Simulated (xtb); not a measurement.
## Energy and gradient calculation of C$_{6}$HNO$_{5}$W

- system: C$_{6}$HNO$_{5}$W (W(NCH)(CO)5), SMILES C#[N]->[W](<-[C-]#[O+])(<-[C-]#[O+])(<-[C-]#[O+])(<-[C-]#[O+])<-[C-]#[O+]
- method: GFN2-xTB (xtb 6.7.1)

The geometry was optimised with GFN2-xTB.

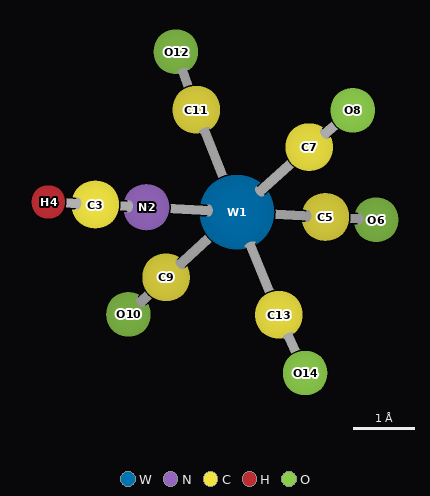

**Figure 1.** The structure as given in the input (ball-and-stick view, seen at a tilt; atoms are numbered from 1 in the order of the input). Sticks mark near contacts.

**Input (struc.tmol)**
```
$coord
      0.004384164609      0.001209424720     -0.532657102748  w
     -0.025208946503     -0.006614041436      3.315543382917  n
     -0.043180241948     -0.011527329360      5.483663960223  c
     -0.059847626367     -0.016251644672      7.477702966928  h
      0.032673364695      0.008541562083     -4.292475097565  c
      0.048754934015      0.012509986945     -6.450221078446  o
      3.794381085636     -0.005763664680     -0.535907431683  c
      5.943944552398     -0.009240760749     -0.646172951055  o
     -3.785159222148      0.008560459345     -0.592542523638  c
     -5.932889654569      0.013020212999     -0.734007421327  o
      0.011999760891      3.791130756702     -0.554766898406  c
      0.017555555698      5.940278483716     -0.672648014061  o
     -0.002305465872     -3.788560729172     -0.569695734791  c
     -0.005102260536     -5.937254921917     -0.695816056348  o
$end
```

Hardware: 1 thread of Intel Xeon @ 2.70GHz, 189 GiB of memory available, shared host.

Command:
```bash
xtb struc.tmol --grad -c 0 --acc 0.0001 > run.log
```

**What the program printed**
```
* xtb version 6.7.1
   ID    Z sym.   atoms
    1   74 w      1
    2    7 n      2
    3    6 c      3, 5, 7, 9, 11, 13
    4    1 h      4
    5    8 o      6, 8, 10, 12, 14

           -------------------------------------------------
          |                Calculation Setup                |
           -------------------------------------------------

          program call               : xtb struc.tmol --grad -c 0 --acc 0.0001
          coordinate file            : struc.tmol
          omp threads                :                     1

           -------------------------------------------------
          |                 G F N 2 - x T B                 |
           -------------------------------------------------

      * Hamiltonian:
        H0-scaling (s, p, d)           1.850000    2.230000    2.230000
        zeta-weighting                 0.500000
      * Dispersion:
        s8                             2.700000
        a1                             0.520000
        a2                             5.000000
        s9                             5.000000
      * Repulsion:
        kExp                           1.500000    1.000000
        rExp                           1.000000
      * Coulomb:
        alpha                          2.000000
        third order                    shell-resolved
        anisotropic                    true
        a3                             3.000000
        a5                             4.000000
        cn-shift                       1.200000
        cn-exp                         4.000000
        max-rad                        5.000000

          ...................................................
          :                      SETUP                      :
          :.................................................:
          :  # basis functions                  59          :
          :  # atomic orbitals                  58          :
          :  # shells                           28          :
          :  # electrons                        66          :
          :  max. iterations                   250          :
          :  Hamiltonian                  GFN2-xTB          :
          :  restarted?                      false          :
          :  GBSA solvation                  false          :
          :  PC potential                    false          :
          :  electronic temp.          300.0000000     K    :
          :  accuracy                    0.0001000          :
          :  -> integral cutoff          0.6500000E+02      :
          :  -> integral neglect         0.1000000E-11      :
          :  -> SCF convergence          0.1000000E-09 Eh   :
          :  -> wf. convergence          0.1000000E-07 e    :
          :  Broyden damping             0.4000000          :
          :  net charge                          0          :
          :  unpaired electrons                  0          :
          ...................................................

 iter      E             dE          RMSdq      gap      omega  full diag
   1    -29.4140945 -0.294141E+02  0.184E+01    5.92       0.0  T
   2    -27.6320826  0.178201E+01  0.204E+01    0.49       1.0  T
   3    -37.9661975 -0.103341E+02  0.852E+00    1.09       1.0  T
   4    -39.4981951 -0.153200E+01  0.603E+00    2.24       1.0  T
   5    -39.3809542  0.117241E+00  0.584E+00    3.01       1.0  T
   6    -38.8832045  0.497750E+00  0.692E+00    3.50       1.0  T
   7    -39.4979454 -0.614741E+00  0.199E+00    2.81       1.0  T
   8    -39.4732493  0.246961E-01  0.192E+00    2.12       1.0  T
   9    -39.5721529 -0.989036E-01  0.476E-01    2.43       1.0  T
  10    -39.5740852 -0.193234E-02  0.384E-01    2.45       1.0  T
  11    -39.5757057 -0.162051E-02  0.273E-01    2.48       1.0  T
  12    -39.5771284 -0.142272E-02  0.171E-01    2.51       1.0  T
  13    -39.5778968 -0.768326E-03  0.800E-02    2.53       1.0  T
  14    -39.5780856 -0.188855E-03  0.361E-02    2.55       1.0  T
  15    -39.5780900 -0.433821E-05  0.110E-02    2.56       2.4  T
  16    -39.5780910 -0.991386E-06  0.618E-03    2.56       4.3  T
  17    -39.5780903  0.636692E-06  0.487E-03    2.56       5.5  T
  18    -39.5780902  0.822709E-07  0.516E-03    2.56       5.2  T
  19    -39.5780910 -0.755337E-06  0.244E-03    2.56      11.0  T
  20    -39.5780912 -0.176102E-06  0.917E-04    2.56      29.2  T
  21    -39.5780912 -0.272855E-07  0.193E-04    2.56     138.8  T
  22    -39.5780912  0.207741E-09  0.114E-04    2.56     234.0  T
  23    -39.5780912 -0.316575E-09  0.453E-05    2.56     589.4  T
  24    -39.5780912 -0.443308E-10  0.934E-06    2.56    2860.3  T
  25    -39.5780912 -0.198952E-12  0.276E-06    2.56    9683.1  T
  26    -39.5780912 -0.127898E-12  0.397E-07    2.56   67376.2  T
  27    -39.5780912 -0.142109E-13  0.138E-07    2.56  100000.0  T
  28    -39.5780912  0.355271E-13  0.518E-08    2.56  100000.0  T
  29    -39.5780912  0.213163E-13  0.588E-08    2.56  100000.0  T

   *** convergence criteria satisfied after 29 iterations ***

         #    Occupation            Energy/Eh            Energy/eV
      -------------------------------------------------------------
         1        2.0000           -0.7789146             -21.1953
       ...           ...                  ...                  ...
        27        2.0000           -0.4770280             -12.9806
        28        2.0000           -0.4751576             -12.9297
        29        2.0000           -0.4737192             -12.8906
        30        2.0000           -0.4737182             -12.8905
        31        2.0000           -0.3760398             -10.2326
        32        2.0000           -0.3737716             -10.1708
        33        2.0000           -0.3737695             -10.1708 (HOMO)
        34                         -0.2797867              -7.6134 (LUMO)
        35                         -0.2730924              -7.4312
        36                         -0.2730838              -7.4310
        37                         -0.2671556              -7.2697
        38                         -0.2638573              -7.1799
       ...                                ...                  ...
        58                          1.1962819              32.5525
      -------------------------------------------------------------
                  HL-Gap            0.0939829 Eh            2.5574 eV
             Fermi-level           -0.3267781 Eh           -8.8921 eV

 SCC (total)                   0 d,  0 h,  0 min,  0.052 sec
 SCC setup                      ...        0 min,  0.000 sec (  0.301%)
 Dispersion                     ...        0 min,  0.000 sec (  0.252%)
 classical contributions        ...        0 min,  0.000 sec (  0.058%)
 integral evaluation            ...        0 min,  0.005 sec ( 10.420%)
 iterations                     ...        0 min,  0.034 sec ( 65.238%)
 molecular gradient             ...        0 min,  0.012 sec ( 23.265%)
 printout                       ...        0 min,  0.000 sec (  0.432%)

         :::::::::::::::::::::::::::::::::::::::::::::::::::::
         ::                     SUMMARY                     ::
         :::::::::::::::::::::::::::::::::::::::::::::::::::::
         :: total energy             -39.059114044272 Eh    ::
         :: gradient norm              0.000038312888 Eh/a0 ::
         :: HOMO-LUMO gap              2.557403798515 eV    ::
         ::.................................................::
         :: SCC energy               -39.577972287475 Eh    ::
         :: -> isotropic ES            0.030457183341 Eh    ::
         :: -> anisotropic ES          0.000375939618 Eh    ::
         :: -> anisotropic XC          0.023514283736 Eh    ::
         :: -> dispersion             -0.016953377494 Eh    ::
         :: repulsion energy           0.518858243203 Eh    ::
         :: add. restraining           0.000000000000 Eh    ::
         :: total charge               0.000000000000 e     ::
         :::::::::::::::::::::::::::::::::::::::::::::::::::::

           -------------------------------------------------
          |                Property Printout                |
           -------------------------------------------------

    * Orbital Energies and Occupations

         #    Occupation            Energy/Eh            Energy/eV
      -------------------------------------------------------------
         1        2.0000           -0.7789146             -21.1953
       ...           ...                  ...                  ...
        21        2.0000           -0.5860738             -15.9479
        22        2.0000           -0.5860659             -15.9477
        23        2.0000           -0.5713130             -15.5462
        24        2.0000           -0.5407989             -14.7159
        25        2.0000           -0.5407987             -14.7159
        26        2.0000           -0.5009472             -13.6315
        27        2.0000           -0.4770280             -12.9806
        28        2.0000           -0.4751576             -12.9297
        29        2.0000           -0.4737192             -12.8906
        30        2.0000           -0.4737182             -12.8905
        31        2.0000           -0.3760398             -10.2326
        32        2.0000           -0.3737716             -10.1708
        33        2.0000           -0.3737695             -10.1708 (HOMO)
        34                         -0.2797867              -7.6134 (LUMO)
        35                         -0.2730924              -7.4312
        36                         -0.2730838              -7.4310
        37                         -0.2671556              -7.2697
        38                         -0.2638573              -7.1799
        39                         -0.2638527              -7.1798
        40                         -0.2493847              -6.7861
        41                         -0.2493558              -6.7853
        42                         -0.2481139              -6.7515
        43                         -0.1719746              -4.6797
        44                         -0.1719462              -4.6789
       ...                                ...                  ...
        58                          1.1962819              32.5525
      -------------------------------------------------------------
                  HL-Gap            0.0939829 Eh            2.5574 eV
             Fermi-level           -0.3267781 Eh           -8.8921 eV

     #   Z          covCN         q      C6AA      α(0)
     1  74 w        5.638    -0.383   619.064    54.876
     2   7 n        1.784     0.022    21.521     6.871
     3   6 c        1.852     0.033    30.295     8.891
     4   1 h        0.928     0.124     1.585     1.969
     5   6 c        1.805     0.183    26.821     8.369
     6   8 o        0.858    -0.141    17.135     5.550
     7   6 c        1.804     0.180    26.884     8.379
     8   8 o        0.857    -0.139    17.104     5.545
     9   6 c        1.804     0.180    26.884     8.379
    10   8 o        0.857    -0.139    17.104     5.545
    11   6 c        1.804     0.180    26.883     8.379
    12   8 o        0.857    -0.139    17.104     5.545
    13   6 c        1.804     0.180    26.884     8.379
    14   8 o        0.857    -0.139    17.104     5.545

 Mol. C6AA /au·bohr⁶  :       6725.468552
 Mol. C8AA /au·bohr⁸  :     356831.190879
 Mol. α(0) /au        :        142.219914

Wiberg/Mayer (AO) data.
largest (>0.10) Wiberg bond orders for each atom

 ---------------------------------------------------------------------------
     #   Z sym  total        # sym  WBO       # sym  WBO       # sym  WBO
 ---------------------------------------------------------------------------
     1  74 w    6.923 --     5 c    1.112    13 c    0.996    11 c    0.996
                             7 c    0.996     9 c    0.996     2 n    0.693
                             6 o    0.217     8 o    0.185    10 o    0.185
                            14 o    0.185    12 o    0.185     3 c    0.158
     2   7 n    3.541 --     3 c    2.711     1 w    0.693
     3   6 c    3.928 --     2 n    2.711     4 h    0.944     1 w    0.158
     4   1 h    0.983 --     3 c    0.944
     5   6 c    3.608 --     6 o    2.209     1 w    1.112
     6   8 o    2.512 --     5 c    2.209     1 w    0.217
     7   6 c    3.529 --     8 o    2.253     1 w    0.996
     8   8 o    2.524 --     7 c    2.253     1 w    0.185
     9   6 c    3.529 --    10 o    2.253     1 w    0.996
    10   8 o    2.524 --     9 c    2.253     1 w    0.185
    11   6 c    3.529 --    12 o    2.253     1 w    0.996
    12   8 o    2.524 --    11 c    2.253     1 w    0.185
    13   6 c    3.529 --    14 o    2.253     1 w    0.996
    14   8 o    2.524 --    13 c    2.253     1 w    0.185
 ---------------------------------------------------------------------------

Topologies differ in total number of bonds
Writing topology from bond orders to xtbtopo.mol

molecular dipole:
                 x           y           z       tot (Debye)
 q only:       -0.012      -0.003       1.487
   full:       -0.016      -0.004       1.971       5.010
molecular quadrupole (traceless):
                xx          xy          yy          xz          yz          zz
 q only:       -5.071      -0.000      -5.073      -0.118      -0.032      10.143
  q+dip:       -6.574      -0.000      -6.575      -0.158      -0.043      13.149
   full:       -6.347      -0.001      -6.349      -0.150      -0.041      12.696

           -------------------------------------------------
          | TOTAL ENERGY              -39.059114044272 Eh   |
          | GRADIENT NORM               0.000038312888 Eh/α |
          | HOMO-LUMO GAP               2.557403798515 eV   |
           -------------------------------------------------

------------------------------------------------------------------------
------------------------------------------------------------------------
 total:
 *  cpu-time:     0 d,  0 h,  0 min,  0.072 sec
 * ratio c/w:     0.999 speedup
 SCF:
 *  cpu-time:     0 d,  0 h,  0 min,  0.052 sec
 * ratio c/w:     0.999 speedup
```

**Standard error**
```
normal termination of xtb
```

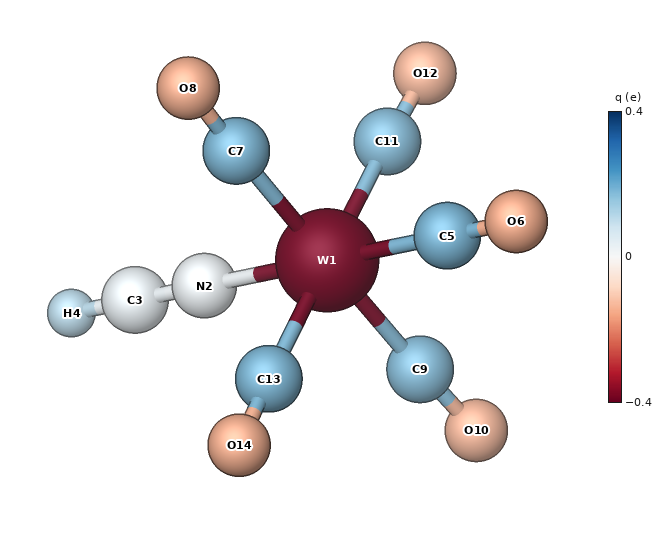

**Figure 2.** Mulliken charges, as the colour of each atom (ball-and-stick view, seen at a tilt; atoms are numbered from 1 in the order of the input). By element: W −0.38, N +0.02, C +0.03 to +0.18, H +0.12 and O −0.14 e.

**Results in brief**

```json
{"quantity": "outcome", "value": "converged"}
{"quantity": "electrons treated", "value": "66"}
{"quantity": "total energy", "value": "−39.059114 hartree"}
{"quantity": "dispersion energy", "value": "−0.016953 hartree"}
{"quantity": "basis functions", "value": "59"}
{"quantity": "largest force", "value": "0.001 eV/Å"}
{"quantity": "HOMO", "value": "−10.17 eV"}
{"quantity": "LUMO", "value": "−7.61 eV"}
{"quantity": "dipole moment", "value": "5.01 D"}
{"quantity": "peak memory", "value": "0.071 GiB"}
```
